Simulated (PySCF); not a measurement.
CH₁₂N₄OSi₂

```xyz
20

C     2.1336    0.9821   -2.4323
N     1.8378    1.2362   -1.0448
Si    1.2135    0.0225    0.0090
O     1.1135    0.6661    1.5070
N    -0.3919   -0.5022   -0.3205
Si   -1.5357   -1.1291    0.8356
N    -2.9565   -1.3946   -0.1132
N    -1.7659   -0.0885    2.1973
H     1.2455    1.0249   -3.0750
H     2.5647   -0.0128   -2.5178
H     2.8600    1.7101   -2.8007
H     1.4920    2.1757   -0.9135
H     2.2021   -1.0588   -0.0145
H     1.8984    1.0811    1.8529
H    -0.5636   -0.7725   -1.2744
H    -1.1361   -2.4220    1.3880
H    -3.2680   -0.6451   -0.7104
H    -3.7476   -1.7769    0.3765
H    -0.9118    0.1527    2.6765
H    -2.2891    0.7618    2.0459
```

Geometry: GFN2-xTB.

Level of theory: PBE0/pcSseg-1, SCF density, gas phase, non-relativistic in PySCF 2.14.0.

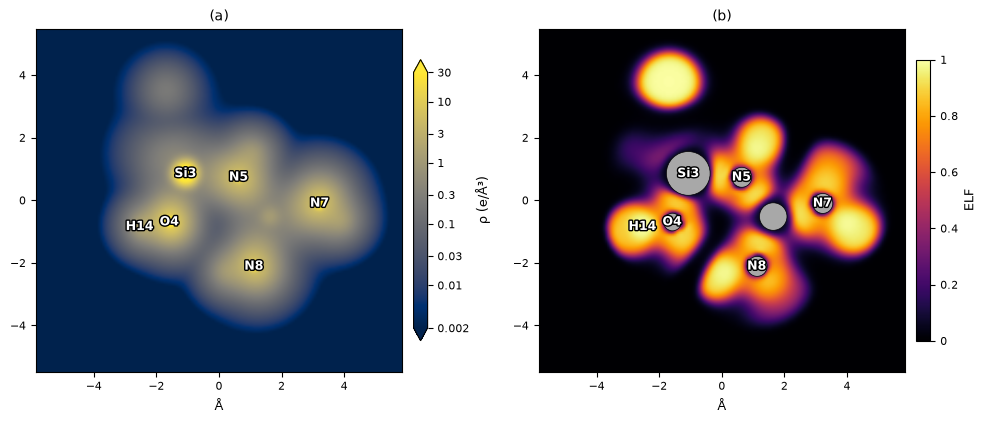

Figure 1. (a) total electron density; (b) electron localisation function on the plane of atoms Si3, O4 and H14. Grey discs cover the atomic cores in the ELF map.

**Interpret the plot.**

- The plane passes through Si, O, N and H nuclei.
- Si–O (1.63 Å): the density is about 1.2 e/Å³ at the midpoint; the ELF peaks at about 0.85 between the atoms (a shared but strongly polarised pair).
- Si–N (1.72 Å): ρ is about 1.1 e/Å³ halfway; the ELF peaks at about 0.90 between the atoms, as expected for a shared but strongly polarised pair.
- O–H (0.95 Å): ρ at the midpoint is about 3.7 e/Å³; the ELF climbs to about 1 towards the hydrogen, as it does in any bond to H (an ordinary covalent bond to hydrogen).
- The ELF also peaks beside N7, away from the bonds: lone-pair regions.

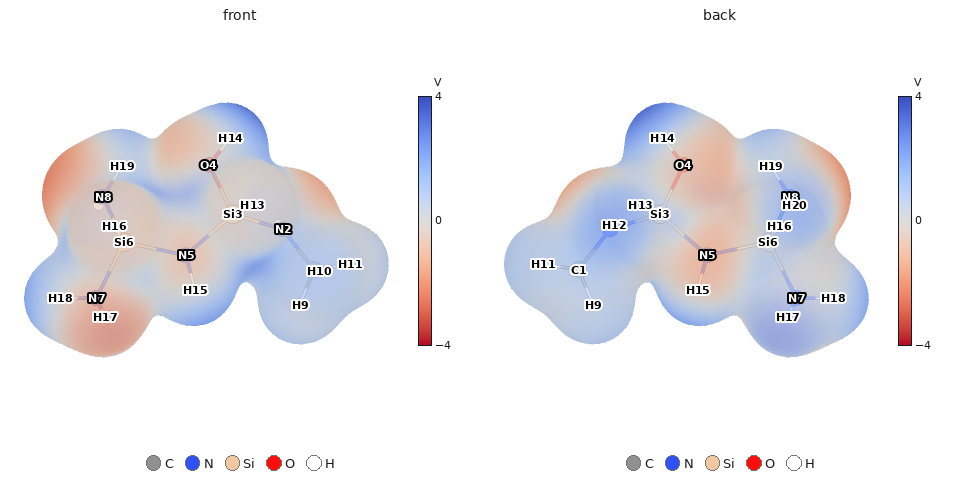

Figure 2. The electrostatic potential painted on the density surface at 0.004 e/bohr³, seen from the front and from behind; the colour scale runs from red (negative) to blue (positive).

**Where is the surface potential most negative and most positive?**

The most negative region (about −2.1 V, or −48 kcal/mol for a unit charge) lies over N8, the most positive (about +3.1 V, or +71 kcal/mol for a unit charge) over H14. N8 is a likely acceptor of a hydrogen bond.

Cost: the PBE0/pcSseg-1 NMR shielding run behind this (20 atoms in its input) took 55 s (wall time) on one thread of Arm Neoverse V1, with a peak memory of 0.93 GiB. The host was shared, so the time is rough.
